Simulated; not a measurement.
**Geometry relaxation, with input and output: CHClGaNO (charge −1)**

CHClGaNO, charge −1, multiplicity 2, computed with r2SCAN/def2-SVP, UKS.

The geometry comes from this level: PBE0-D4/def2-TZVP. Figures and captions count atoms from 1; the log counts them from 0 in places.

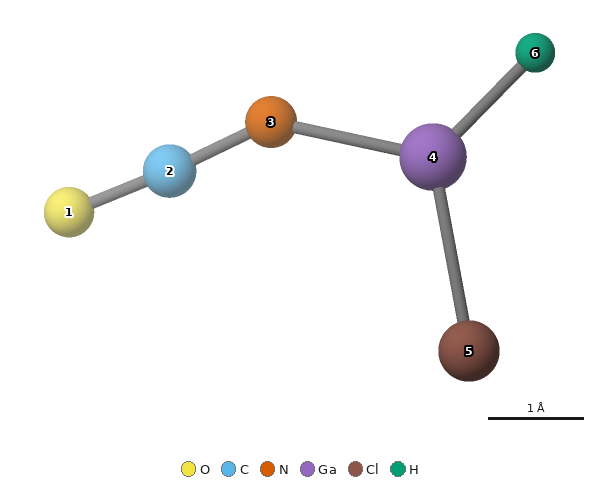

Figure 1. The input geometry (ball-and-stick view, seen at a tilt; atoms are numbered from 1 in the order of the input). Sticks mark near contacts. Bond lengths as drawn: Cl–Ga 2.13 Å, C–N 1.20 Å, C–O 1.16 Å, Ga–H 1.54 Å and Ga–N 1.82 Å.

## Key numbers

| quantity | value |
| --- | --- |
| outcome | converged |
| total energy | −2553.234121 hartree |
| basis functions | 97 |
| largest force | 0.008 eV/Å |
| ⟨S²⟩ | 0.753 |
| SCF solution under orbital rotations | stable |
| hardware | 1 thread of Arm Neoverse V2, 24 GiB of memory available, shared host |
| wall time | 5.7 min |
| peak memory | 0.24 GiB |

## Input file
```yaml
crystal:
  periodic: [false, false, false]
  atoms:
    - {symbol: O, position_ang: [-0.700200, -2.626600, -0.696700]}
    - {symbol: C, position_ang: [-0.691800, -1.486000, -0.467600]}
    - {symbol: N, position_ang: [-0.756800, -0.304700, -0.247900]}
    - {symbol: Ga, position_ang: [0.248500, 1.124400, 0.275700]}
    - {symbol: Cl, position_ang: [2.297400, 0.694600, 0.677800]}
    - {symbol: H, position_ang: [-0.354900, 2.534400, 0.412700]}
basis:
  gaussian:
    orbitals: def2-SVP
total_charge: -1
magnetization:
  spin_polarized: true
  initial_magnetization: 1
hamiltonian:
  xc: {name: r2SCAN}
relax: {}
```

Launch command:
```bash
dft run in.yaml --threads 1 --pin off --max-ram 3480MiB --events-out events.jsonl --progress --plain --runs-dir runs
```

## Output
```
The last accepted step is kept in runs//last_step.txt (removed where the run ends without a failure and the disk answers)
Functional definition: r2SCAN
  name "r2SCAN"
  parameter k0 = 0.174
  parameter k1 = 0.065
  parameter a1 = 4.9479
  exchange = r2scan_x(k0 = k0, k1 = k1, a1 = a1)
  correlation = r2scan_c
1081 factors; their error is unknown
mean field evaluation 1: about -69472.6251 eV, gradient 3.1e1 eV
mean field evaluation 2: about -69461.5537 eV, gradient 6.0e1 eV
mean field evaluation 4: about -69475.9126 eV, gradient 4.0e0 eV
mean field evaluation 8: about -69475.9762 eV, gradient 1.1e-1 eV
mean field evaluation 16: about -69475.9241 eV, gradient 2.9e-4 eV
mean field -69475.92405479 eV, -2553.1931165409 hartree, gradient 3.0e-5 eV, S^2 0.757494; 0 other end points of the search recorded, 0 dependent functions left out
the calculation of the forces begins
reference -69475.92406708 eV, -2553.1931169925 hartree; 36, 35 occupied and 61, 62 virtual orbitals, 1081 factors
relax step   1: F+E_penalty+E_count = -69475.92405479 eV  Δ(F+E_penalty+E_count) = +0.000e0 eV  max|allowed force component| = 3.083e0 eV/Å  Δτ_max = 0.0000 Å  (37 SCF iters, accepted)
these checks for a lower state are left out or cut short: starts, cluster_reference, orbital_swaps, neighbouring_geometries, increment
1081 factors; their error is unknown
mean field -69476.08135995 eV, -2553.1988973988 hartree, gradient 2.5e-5 eV, S^2 0.757963; 0 other end points of the search recorded, 0 dependent functions left out
[... from here on the field's lines of each further geometry are left out, up to the last ...]
relax step   2: F+E_penalty+E_count = -69476.08135995 eV  Δ(F+E_penalty+E_count) = -1.573e-1 eV  max|allowed force component| = 6.784e-1 eV/Å  Δτ_max = 0.0574 Å  (37 SCF iters, accepted)
relax step   3: F+E_penalty+E_count = -69476.10027153 eV  Δ(F+E_penalty+E_count) = -1.891e-2 eV  max|allowed force component| = 1.973e-1 eV/Å  Δτ_max = 0.0300 Å  (37 SCF iters, accepted)
relax step   4: F+E_penalty+E_count = -69476.11143322 eV  Δ(F+E_penalty+E_count) = -1.116e-2 eV  max|allowed force component| = 2.336e-1 eV/Å  Δτ_max = 0.0528 Å  (37 SCF iters, accepted)
relax step   5: F+E_penalty+E_count = -69476.33999150 eV  Δ(F+E_penalty+E_count) = -2.286e-1 eV  max|allowed force component| = 1.922e0 eV/Å  Δτ_max = 0.1301 Å  (42 SCF iters, accepted)
relax step   6: F+E_penalty+E_count = -69476.83709028 eV  Δ(F+E_penalty+E_count) = -4.971e-1 eV  max|allowed force component| = 1.294e0 eV/Å  Δτ_max = 0.1999 Å  (42 SCF iters, accepted)
relax step   7: F+E_penalty+E_count = -69477.00802241 eV  Δ(F+E_penalty+E_count) = -1.709e-1 eV  max|allowed force component| = 3.558e-1 eV/Å  Δτ_max = 0.1949 Å  (42 SCF iters, accepted)
relax step   8: F+E_penalty+E_count = -69477.02393197 eV  Δ(F+E_penalty+E_count) = -1.591e-2 eV  max|allowed force component| = 1.750e-1 eV/Å  Δτ_max = 0.0825 Å  (37 SCF iters, accepted)
relax step   9: F+E_penalty+E_count = -69477.02712047 eV  Δ(F+E_penalty+E_count) = -3.188e-3 eV  max|allowed force component| = 1.062e-1 eV/Å  Δτ_max = 0.0205 Å  (36 SCF iters, accepted)
relax step  10: F+E_penalty+E_count = -69477.03063681 eV  Δ(F+E_penalty+E_count) = -3.516e-3 eV  max|allowed force component| = 1.119e-1 eV/Å  Δτ_max = 0.0448 Å  (35 SCF iters, accepted)
relax step  11: F+E_penalty+E_count = -69477.01640622 eV  Δ(F+E_penalty+E_count) = +1.423e-2 eV  max|allowed force component| = 1.816e0 eV/Å  Δτ_max = 0.1059 Å  (36 SCF iters, rejected (line search))
relax step  12: F+E_penalty+E_count = -69477.03435608 eV  Δ(F+E_penalty+E_count) = -3.719e-3 eV  max|allowed force component| = 8.401e-2 eV/Å  Δτ_max = 0.0511 Å  (34 SCF iters, accepted)
relax step  13: F+E_penalty+E_count = -69477.03733487 eV  Δ(F+E_penalty+E_count) = -2.979e-3 eV  max|allowed force component| = 3.969e-2 eV/Å  Δτ_max = 0.0726 Å  (34 SCF iters, accepted)
relax step  14: F+E_penalty+E_count = -69477.03803110 eV  Δ(F+E_penalty+E_count) = -6.962e-4 eV  max|allowed force component| = 2.351e-2 eV/Å  Δτ_max = 0.0247 Å  (35 SCF iters, accepted)
relax step  15: F+E_penalty+E_count = -69477.01400637 eV  Δ(F+E_penalty+E_count) = +2.402e-2 eV  max|allowed force component| = 1.445e0 eV/Å  Δτ_max = 0.1938 Å  (42 SCF iters, rejected (line search))
relax step  16: F+E_penalty+E_count = -69477.03871928 eV  Δ(F+E_penalty+E_count) = -6.882e-4 eV  max|allowed force component| = 5.047e-2 eV/Å  Δτ_max = 0.0309 Å  (35 SCF iters, accepted)
relax step  17: F+E_penalty+E_count = -69477.03832096 eV  Δ(F+E_penalty+E_count) = +3.983e-4 eV  max|allowed force component| = 3.408e-1 eV/Å  Δτ_max = 0.0976 Å  (35 SCF iters, rejected (line search))
relax step  18: F+E_penalty+E_count = -69477.03951307 eV  Δ(F+E_penalty+E_count) = -7.938e-4 eV  max|allowed force component| = 1.582e-2 eV/Å  Δτ_max = 0.0488 Å  (35 SCF iters, accepted)
relax step  19: F+E_penalty+E_count = -69477.03931266 eV  Δ(F+E_penalty+E_count) = +2.004e-4 eV  max|allowed force component| = 1.914e-1 eV/Å  Δτ_max = 0.0497 Å  (34 SCF iters, rejected (line search))
relax step  20: F+E_penalty+E_count = -69477.03970637 eV  Δ(F+E_penalty+E_count) = -1.933e-4 eV  max|allowed force component| = 4.430e-2 eV/Å  Δτ_max = 0.0242 Å  (36 SCF iters, accepted)
relax step  21: F+E_penalty+E_count = -69477.03968107 eV  Δ(F+E_penalty+E_count) = +2.530e-5 eV  max|allowed force component| = 5.984e-2 eV/Å  Δτ_max = 0.0133 Å  (36 SCF iters, rejected (line search))
relax step  22: F+E_penalty+E_count = -69477.03976532 eV  Δ(F+E_penalty+E_count) = -5.895e-5 eV  max|allowed force component| = 2.578e-2 eV/Å  Δτ_max = 0.0064 Å  (37 SCF iters, accepted)
relax step  23: F+E_penalty+E_count = -69477.03980750 eV  Δ(F+E_penalty+E_count) = -4.217e-5 eV  max|allowed force component| = 2.002e-2 eV/Å  Δτ_max = 0.0124 Å  (36 SCF iters, accepted)
relax step  24: F+E_penalty+E_count = -69477.03981603 eV  Δ(F+E_penalty+E_count) = -8.532e-6 eV  max|allowed force component| = 1.325e-2 eV/Å  Δτ_max = 0.0089 Å  (36 SCF iters, accepted)
relax step  25: F+E_penalty+E_count = -69477.03982306 eV  Δ(F+E_penalty+E_count) = -7.035e-6 eV  max|allowed force component| = 7.693e-3 eV/Å  Δτ_max = 0.0030 Å  (30 SCF iters, accepted)
the calculation of the forces begins
reference -69477.03983825 eV, -2553.2341208268 hartree; 36, 35 occupied and 61, 62 virtual orbitals, 1081 factors
relax step  26: F+E_penalty+E_count = -69477.03982653 eV  Δ(F+E_penalty+E_count) = -3.462e-6 eV  max|allowed force component| = 7.133e-3 eV/Å  Δτ_max = 0.0007 Å  (26 SCF iters, accepted)
```

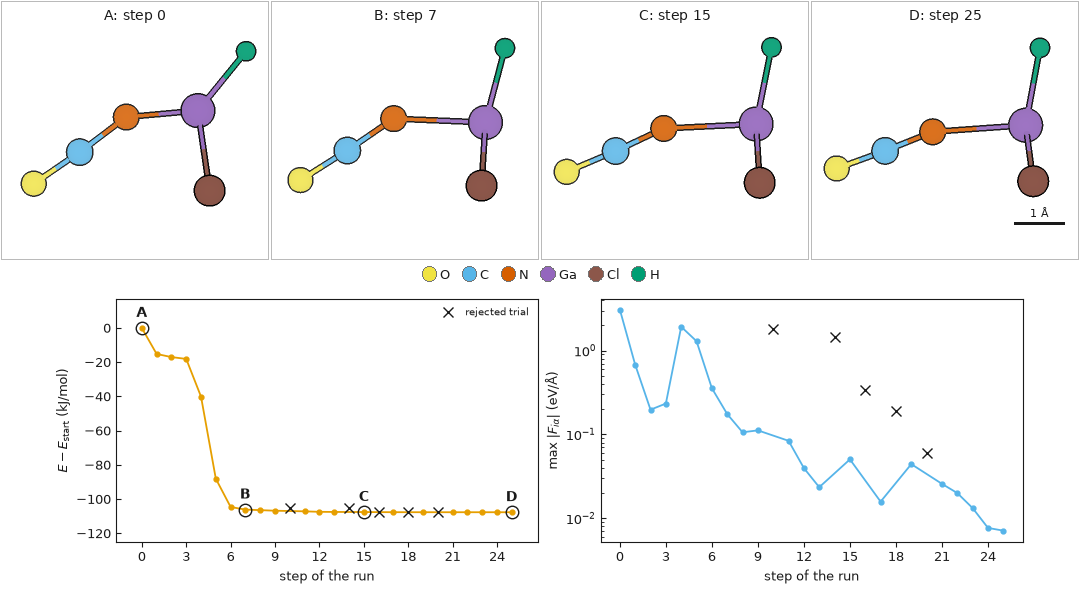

Figure 2. Frames of the relaxation (ball-and-stick view, seen at a tilt) above the curves, on which the letters mark them (the first geometry is step 0 here and step 1 in the log).

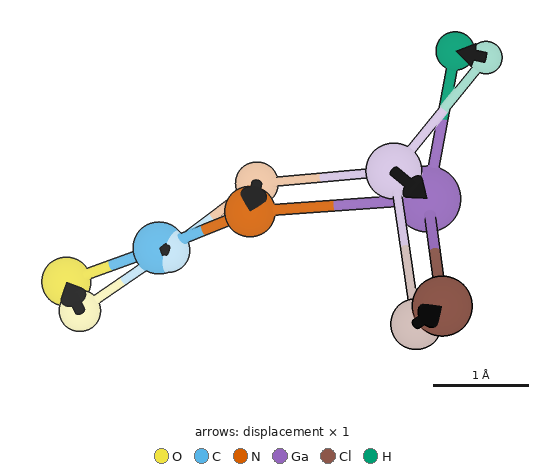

Figure 3. Start (faint) and end (solid) with the displacements as black arrows, at true length (ball-and-stick view, seen at a tilt). The two geometries are laid on each other by the best rigid fit. The atom that moves furthest after the best rigid fit is Ga4 (0.55 Å). By element the largest moves are Ga 0.55 Å, O 0.47 Å, Cl 0.45 Å, N 0.43 Å, H 0.33 Å, C 0.10 Å. Distances before and after: Ga4–Cl5 2.132 → 2.284 Å, N3–Ga4 1.824 → 1.942 Å, Ga4–H6 1.540 → 1.609 Å, O1–C2 1.163 → 1.197 Å. Among the angles that change: N3–Ga4–H6 121.8° → 106.5°, C2–N3–Ga4 142.4° → 157.5°, Cl5–Ga4–H6 123.0° → 108.4°. Over 25 geometry steps the energy falls by 107.7 kJ/mol. Largest force component: 3.1 eV/Å at the start, 0.0071 eV/Å at the end. The line search rejected the trial steps at points 10, 14, 16, 18, 20 (counted from 0) and went back. (Atoms are counted from 1 in the order of the input.)

```
1081 factors; their error is unknown
mean field -69477.03982653 eV, -2553.2341203958 hartree, gradient 4.2e-5 eV, S^2 0.752773; 1 other end points of the search recorded, 0 dependent functions left out
the calculation of the forces begins
reference -69477.03983825 eV, -2553.2341208268 hartree; 36, 35 occupied and 61, 62 virtual orbitals, 1081 factors
Total energy: -69477.03983825 eV, -2553.2341208268 hartree
Atom 0 at    -1.162024    -2.634632    -0.796227 Å, force     0.002925    -0.002125     0.000005 eV/Å
Atom 1 at    -0.767080    -1.556893    -0.457972 Å, force    -0.007133     0.002429     0.002186 eV/Å
Atom 2 at    -0.393284    -0.480369    -0.089502 Å, force     0.005673     0.000989    -0.003480 eV/Å
Atom 3 at     0.439600     1.269984    -0.213872 Å, force    -0.001455    -0.000995     0.000109 eV/Å
Atom 4 at     2.422911     1.054870     0.898025 Å, force     0.000288    -0.000507     0.000573 eV/Å
Atom 5 at    -0.497923     2.283141     0.613549 Å, force    -0.000297     0.000209     0.000608 eV/Å
Dipole moment:    -0.012933     0.176105    -0.091799 e Å
```

## Trajectory as extended XYZ (Å, eV, eV/Å), 16 of the 26 frames kept, from step=1 to step=26
```
6
Properties=species:S:1:pos:R:3:forces:R:3 step=1 energy=-69475.92405
O    -0.7002   -2.6266   -0.6967   -0.0344  -3.0826  -0.6219
C    -0.6918   -1.4860   -0.4676   -0.1421   2.7749   0.5186
N    -0.7568   -0.3047   -0.2479   -0.3787  -0.8482  -0.2588
Ga    0.2485    1.1244    0.2757   -0.8975   1.4269   0.0700
Cl    2.2974    0.6946    0.6778    1.4685  -0.3557   0.2788
H    -0.3549    2.5344    0.4127   -0.0157   0.0847   0.0133
6
Properties=species:S:1:pos:R:3:forces:R:3 step=3 energy=-69476.10027
O    -0.7367   -2.6888   -0.7178   -0.0100   0.0351   0.0041
C    -0.7035   -1.5181   -0.4767   -0.1119   0.0830  -0.0091
N    -0.7456   -0.3365   -0.2514    0.1481  -0.1973  -0.0008
Ga    0.2281    1.1831    0.2819   -0.0370   0.1052   0.0004
Cl    2.3714    0.7007    0.6968    0.0099   0.0058   0.0066
H    -0.3716    2.5958    0.4212    0.0009  -0.0317  -0.0011
6
Properties=species:S:1:pos:R:3:forces:R:3 step=4 energy=-69476.11143
O    -0.7879   -2.6940   -0.7290   -0.0222  -0.2148  -0.0639
C    -0.7109   -1.5293   -0.4798   -0.0818   0.0561   0.0189
N    -0.7019   -0.3532   -0.2444    0.0754   0.0374   0.1060
Ga    0.2399    1.1852    0.2699    0.0655   0.1720  -0.2336
Cl    2.3866    0.7423    0.7124   -0.0013  -0.0075   0.0716
H    -0.3836    2.5850    0.4248   -0.0357  -0.0432   0.1010
6
Properties=species:S:1:pos:R:3:forces:R:3 step=6 energy=-69476.83709
O    -0.8202   -2.6866   -0.7692    0.0642   0.2925   0.1179
C    -0.7187   -1.5382   -0.4417   -0.1633  -0.2070  -0.1248
N    -0.6820   -0.3779   -0.1332   -0.1119  -0.2157   0.3851
Ga    0.3139    1.2572   -0.0431    0.4851   0.2153  -1.2938
Cl    2.3659    0.7511    0.7982   -0.0812   0.0082   0.3251
H    -0.4167    2.5305    0.5429   -0.1929  -0.0933   0.5906
6
Properties=species:S:1:pos:R:3:forces:R:3 step=8 energy=-69477.02393
O    -0.8416   -2.6610   -0.7413   -0.0011   0.1068   0.1117
C    -0.7300   -1.5119   -0.4278   -0.0532  -0.0123  -0.1445
N    -0.6737   -0.3513   -0.1182    0.0499  -0.1750  -0.0020
Ga    0.3738    1.2860   -0.2345    0.0752  -0.0256   0.0150
Cl    2.3304    0.7950    0.8504   -0.0181   0.0144  -0.0213
H    -0.4167    2.3793    0.6254   -0.0527   0.0917   0.0412
6
Properties=species:S:1:pos:R:3:forces:R:3 step=9 energy=-69477.02712
O    -0.8605   -2.6687   -0.7427    0.0051   0.0920   0.0817
C    -0.7321   -1.5201   -0.4340   -0.0569  -0.0342  -0.1062
N    -0.6593   -0.3619   -0.1217    0.0804  -0.0508   0.0100
Ga    0.3774    1.2895   -0.2264    0.0271  -0.0482  -0.0015
Cl    2.3390    0.8077    0.8525   -0.0293   0.0174  -0.0109
H    -0.4223    2.3896    0.6263   -0.0265   0.0238   0.0269
6
Properties=species:S:1:pos:R:3:forces:R:3 step=11 energy=-69477.01641 accepted=F
O    -0.9930   -2.6589   -0.7207   -0.1625  -0.6697  -0.1521
C    -0.7422   -1.5279   -0.4506   -0.2186  -1.1874  -0.3229
N    -0.5273   -0.4025   -0.1674    0.3732   1.8160   0.4539
Ga    0.4063    1.2965   -0.2305   -0.0037   0.0337   0.0680
Cl    2.3669    0.8998    0.8783    0.0005   0.0136  -0.0139
H    -0.4684    2.3290    0.6449    0.0111  -0.0062  -0.0330
6
Properties=species:S:1:pos:R:3:forces:R:3 step=13 energy=-69477.03734
O    -1.0229   -2.6694   -0.7470   -0.0167   0.0034  -0.0021
C    -0.7494   -1.5423   -0.4539    0.0117  -0.0096  -0.0035
N    -0.5088   -0.4121   -0.1368    0.0082   0.0157  -0.0057
Ga    0.4147    1.2971   -0.2223   -0.0070  -0.0397   0.0057
Cl    2.3803    0.9303    0.8830    0.0074   0.0166   0.0015
H    -0.4715    2.3325    0.6309   -0.0036   0.0135   0.0040
6
Properties=species:S:1:pos:R:3:forces:R:3 step=14 energy=-69477.03803
O    -1.0442   -2.6664   -0.7532   -0.0172  -0.0162  -0.0090
C    -0.7533   -1.5450   -0.4556    0.0034  -0.0199  -0.0032
N    -0.4946   -0.4208   -0.1335    0.0154   0.0235   0.0135
Ga    0.4191    1.2908   -0.2177   -0.0020  -0.0037  -0.0215
Cl    2.3901    0.9528    0.8856    0.0061   0.0047   0.0088
H    -0.4748    2.3247    0.6284   -0.0056   0.0116   0.0114
6
Properties=species:S:1:pos:R:3:forces:R:3 step=16 energy=-69477.03872
O    -1.0705   -2.6613   -0.7649   -0.0138  -0.0230  -0.0105
C    -0.7556   -1.5494   -0.4563   -0.0054  -0.0237  -0.0038
N    -0.4706   -0.4357   -0.1211    0.0149   0.0505   0.0136
Ga    0.4209    1.2874   -0.2181    0.0086  -0.0121  -0.0044
Cl    2.3949    0.9742    0.8881    0.0056   0.0078   0.0016
H    -0.4768    2.3209    0.6262   -0.0099   0.0005   0.0035
6
Properties=species:S:1:pos:R:3:forces:R:3 step=18 energy=-69477.03951
O    -1.1154   -2.6493   -0.7800   -0.0029  -0.0011  -0.0034
C    -0.7619   -1.5527   -0.4574   -0.0069  -0.0121   0.0011
N    -0.4345   -0.4556   -0.1059    0.0085   0.0025  -0.0018
Ga    0.4312    1.2788   -0.2176   -0.0015   0.0093   0.0158
Cl    2.4102    1.0142    0.8934   -0.0006   0.0025  -0.0034
H    -0.4874    2.3006    0.6214    0.0034  -0.0011  -0.0084
6
Properties=species:S:1:pos:R:3:forces:R:3 step=19 energy=-69477.03931 accepted=F
O    -1.1608   -2.6383   -0.7968    0.0609   0.1540   0.0456
C    -0.7668   -1.5581   -0.4588    0.0015   0.0407   0.0240
N    -0.3944   -0.4791   -0.0896   -0.0671  -0.1914  -0.0620
Ga    0.4380    1.2713   -0.2105    0.0119   0.0139  -0.0055
Cl    2.4259    1.0503    0.8961   -0.0221   0.0051  -0.0028
H    -0.4998    2.2900    0.6136    0.0149  -0.0223   0.0007
6
Properties=species:S:1:pos:R:3:forces:R:3 step=21 energy=-69477.03968 accepted=F
O    -1.1488   -2.6395   -0.7938    0.0204   0.0498   0.0142
C    -0.7659   -1.5561   -0.4578   -0.0053   0.0117   0.0093
N    -0.4062   -0.4733   -0.0917   -0.0118  -0.0598  -0.0196
Ga    0.4375    1.2723   -0.2112    0.0014   0.0014  -0.0135
Cl    2.4235    1.0424    0.8952   -0.0140   0.0028   0.0022
H    -0.4979    2.2904    0.6133    0.0094  -0.0059   0.0073
6
Properties=species:S:1:pos:R:3:forces:R:3 step=23 energy=-69477.03981
O    -1.1539   -2.6377   -0.7943    0.0084   0.0117   0.0040
C    -0.7663   -1.5566   -0.4579   -0.0072   0.0095   0.0049
N    -0.4014   -0.4760   -0.0915    0.0014  -0.0200  -0.0096
Ga    0.4381    1.2713   -0.2141    0.0000  -0.0008   0.0009
Cl    2.4214    1.0483    0.8971   -0.0023  -0.0006  -0.0006
H    -0.4957    2.2868    0.6147   -0.0003   0.0001   0.0004
6
Properties=species:S:1:pos:R:3:forces:R:3 step=24 energy=-69477.03982
O    -1.1607   -2.6348   -0.7962    0.0077   0.0057   0.0033
C    -0.7664   -1.5568   -0.4577   -0.0082   0.0109   0.0038
N    -0.3938   -0.4798   -0.0890   -0.0001  -0.0133  -0.0098
Ga    0.4389    1.2708   -0.2141    0.0013  -0.0062   0.0010
Cl    2.4222    1.0525    0.8975    0.0000   0.0021   0.0000
H    -0.4980    2.2843    0.6135   -0.0008   0.0007   0.0017
6
Properties=species:S:1:pos:R:3:forces:R:3 step=26 energy=-69477.03983
O    -1.1620   -2.6346   -0.7962    0.0029  -0.0021   0.0000
C    -0.7671   -1.5569   -0.4580   -0.0071   0.0024   0.0022
N    -0.3933   -0.4804   -0.0895    0.0057   0.0010  -0.0035
Ga    0.4396    1.2700   -0.2139   -0.0015  -0.0010   0.0001
Cl    2.4229    1.0549    0.8980    0.0003  -0.0005   0.0006
H    -0.4979    2.2831    0.6135   -0.0003   0.0002   0.0006
```

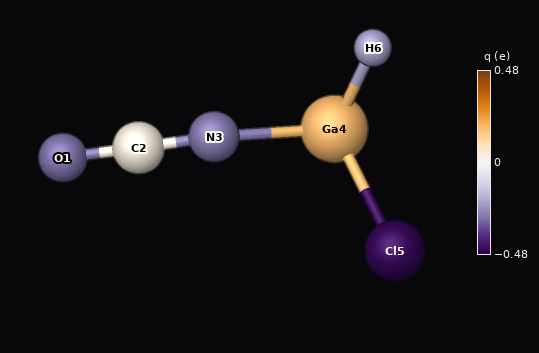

Figure 4. Mulliken charges, as the colour of each atom (ball-and-stick view, seen on its broad side; atoms are numbered from 1 in the order of the input). By element: O −0.28, C +0.03, N −0.27, Ga +0.18, Cl −0.46 and H −0.20 e.
